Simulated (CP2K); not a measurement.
# GFN1-xTB run of [BF2]+ (SMILES F[B+]F)

Aim: the vertical ionisation energy of [BF2]+ at GFN1-xTB, from 2 runs. 

The results are computed with CP2K 2026.2.

10 further runs of the same task are left out: 7 that didn't finish, 3 set aside as unsound or not needed. Runs told in other sessions of the task aren't counted.

**1. The system as given**

[BF2]+ has 3 atoms, charge +1, and is taken as a singlet. As SMILES, `F[B+]F`. The shape is that of a PBE0-D4/def2-TZVP optimisation.

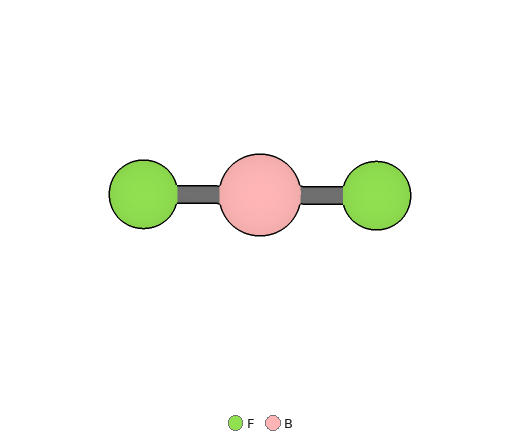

The structure, seen from a chosen angle (fluorine green, boron pink).

**2. A single-point energy at GFN1-xTB**

Input file calc.inp:

```
&GLOBAL
  PROJECT_NAME calc
  RUN_TYPE ENERGY
  PRINT_LEVEL MEDIUM
&END GLOBAL
&FORCE_EVAL
  METHOD Quickstep
  &DFT
    CHARGE 1
    &QS
      METHOD XTB
      EPS_DEFAULT 1.0E-10
      &XTB
        GFN_TYPE 1
        CHECK_ATOMIC_CHARGES F
      &END XTB
    &END QS
    &POISSON
      PERIODIC NONE
      POISSON_SOLVER ANALYTIC
    &END POISSON
    &SCF
      SCF_GUESS ATOMIC
      EPS_SCF 1.0E-07
      MAX_SCF 80
      ADDED_MOS 4
      &DIAGONALIZATION
        ALGORITHM STANDARD
      &END DIAGONALIZATION
      &MIXING
        METHOD BROYDEN_MIXING
        ALPHA 0.3
        NBUFFER 8
      &END MIXING
      &SMEAR ON
        METHOD FERMI_DIRAC
        ELECTRONIC_TEMPERATURE [K] 300
      &END SMEAR
    &END SCF
    &PRINT
      &MOMENTS
        PERIODIC F
        REFERENCE COM
        MAX_MOMENT 1
      &END MOMENTS
      &MO ON
        ENERGIES T
        OCCUPATION_NUMBERS T
        NDIGITS 6
        &EACH
          QS_SCF 0
        &END EACH
        ADD_LAST NUMERIC
      &END MO
      &HIRSHFELD OFF
      &END HIRSHFELD
    &END PRINT
  &END DFT
  &SUBSYS
    &CELL
      ABC 12.7 14.3 12.6
      PERIODIC NONE
    &END CELL
    &COORD
      UNIT bohr
      F      0.6230616     2.1552704     0.5814687
      B      0.0000000     0.0000000     0.0000000
      F     -0.6230805    -2.1552704    -0.5814687
    &END COORD
    &TOPOLOGY
      &CENTER_COORDINATES
      &END CENTER_COORDINATES
    &END TOPOLOGY
  &END SUBSYS
&END FORCE_EVAL
```

Command:

```sh
$ OMP_NUM_THREADS=1 cp2k.psmp calc.inp > calc.out
```

The log of the run:

```text
CP2K| version string:                                       CP2K version 2026.2
[...]
 GLOBAL| Method name                                                        CP2K
[...]
 GLOBAL| Run type                                                         ENERGY
[...]
                             - Atoms:                                          3
[...]
                             - Spherical basis functions:                     12
[...]
 Number of electrons:                                                         16
[...]
     1 NoMix/Diag. 0.30E+00    0.0     1.25086731       -10.9497112351 -1.09E+01
[...]
    29 Broy./Diag. 0.30E+00    0.0     0.00000002       -11.1565866875 -1.95E-07
  *** SCF run converged in    29 steps ***
[...]
  Fermi energy:                                                -0.64004430559944
[...]
 TB_DIPOLE| Moment [Debye]          0.00002026       0.00000719       0.00000194
 TB_DIPOLE| Derivative [a.u.]       0.00000000       0.00000000       0.00000000
[...]
 ENERGY| Total FORCE_EVAL ( QS ) energy [hartree]            -11.156586687502823
[...]
```

Run time: 0.37 s. Hardware: 1 thread of Arm Neoverse V1, shared host.

**3. Doublet [BF2]2+ at the same level**

Input file gas.inp:

```
&GLOBAL
  PROJECT gas
  RUN_TYPE ENERGY
  PRINT_LEVEL MEDIUM
&END GLOBAL

&FORCE_EVAL
  METHOD QS
  &DFT
    CHARGE 2
    MULTIPLICITY 2
    UNRESTRICTED_KOHN_SHAM T
    &QS
      METHOD XTB
      EPS_DEFAULT 1.0E-10
      &XTB
        GFN_TYPE 1
        CHECK_ATOMIC_CHARGES F
      &END XTB
    &END QS
    # no periodic images
    &POISSON
      PERIODIC NONE
      POISSON_SOLVER ANALYTIC
    &END POISSON
    # SCF settings
    &SCF
      SCF_GUESS ATOMIC
      EPS_SCF 1.0E-07
      MAX_SCF 80
      ADDED_MOS 4
      &DIAGONALIZATION
        ALGORITHM STANDARD
      &END DIAGONALIZATION
      &MIXING
        METHOD BROYDEN_MIXING
        ALPHA 0.3
        NBUFFER 8
      &END MIXING
      &SMEAR ON
        METHOD FERMI_DIRAC
        ELECTRONIC_TEMPERATURE [K] 300
        FIXED_MAGNETIC_MOMENT 1.0
      &END SMEAR
    &END SCF
    # extra output
    &PRINT
      &MOMENTS
        PERIODIC F
        REFERENCE COM
        MAX_MOMENT 1
      &END MOMENTS
      &MO ON
        ENERGIES T
        OCCUPATION_NUMBERS T
        NDIGITS 6
        &EACH
          QS_SCF 0
        &END EACH
        ADD_LAST NUMERIC
      &END MO
      &HIRSHFELD OFF
      &END HIRSHFELD
    &END PRINT
  &END DFT
  # atoms, cell and kinds
  &SUBSYS
    &CELL
      ABC 12.7 14.3 12.6
      PERIODIC NONE
    &END CELL
    &COORD
      UNIT bohr
      F      0.6230616     2.1552704     0.5814687
      B      0.0000000     0.0000000     0.0000000
      F     -0.6230805    -2.1552704    -0.5814687
    &END COORD
    &TOPOLOGY
      &CENTER_COORDINATES
      &END CENTER_COORDINATES
    &END TOPOLOGY
  &END SUBSYS
&END FORCE_EVAL
```

Command:

```sh
$ OMP_NUM_THREADS=1 cp2k.psmp gas.inp > gas.out
```

The log of the run:

```text
CP2K| version string:                                       CP2K version 2026.2
[...]
 GLOBAL| Method name                                                        CP2K
[...]
 GLOBAL| Run type                                                         ENERGY
[...]
                             - Atoms:                                          3
[...]
                             - Spherical basis functions:                     12
[...]
 Number of electrons:                                                          8
[...]
     1 NoMix/Diag. 0.30E+00    0.0     0.51819451        -9.8741872584 -9.87E+00
[...]
    39 Broy./Diag. 0.30E+00    0.0     0.00000007        -9.9811870068  2.96E-08
  *** SCF run converged in    39 steps ***
[...]
  Fermi energy:                                                -1.22755386813189
[...]
 TB_DIPOLE| Moment [Debye]          0.00001450      -0.00001745      -0.00000471
 TB_DIPOLE| Derivative [a.u.]       0.00000000       0.00000000       0.00000000
[...]
 ENERGY| Total FORCE_EVAL ( QS ) energy [hartree]             -9.981187006752224
[...]
```

It took 0.38 s on 1 thread of Arm Neoverse V1, shared host.

**4. Results**

Level: GFN1-xTB.

| quantity | value |
| --- | --- |
| singlet [BF2]+: total energy | -11.15659 Eh |
| singlet [BF2]+: HOMO energy | -26.05 eV |
| singlet [BF2]+: LUMO energy | -16.50 eV |
| singlet [BF2]+: HOMO–LUMO gap | 9.55 eV |
| singlet [BF2]+: dispersion energy | -0.71 kJ/mol |
| doublet [BF2]2+: total energy | -9.98119 Eh |
| doublet [BF2]2+: HOMO energy (highest over α and β) | -38.16 eV |
| doublet [BF2]2+: LUMO energy (lowest over α and β) | -38.16 eV |
| doublet [BF2]2+: dispersion energy | -0.71 kJ/mol |
| vertical ionisation energy (to the doublet dication) | 31.984 eV |

The vertical ionisation energy comes to 31.98 eV (3086 kJ/mol). xTB total energies overstate such differences by several eV unless an empirical shift is taken off; none is applied here. HOMO and LUMO (doublet [BF2]2+) coincide because both belong to a partly filled level; that is no closing of a gap.
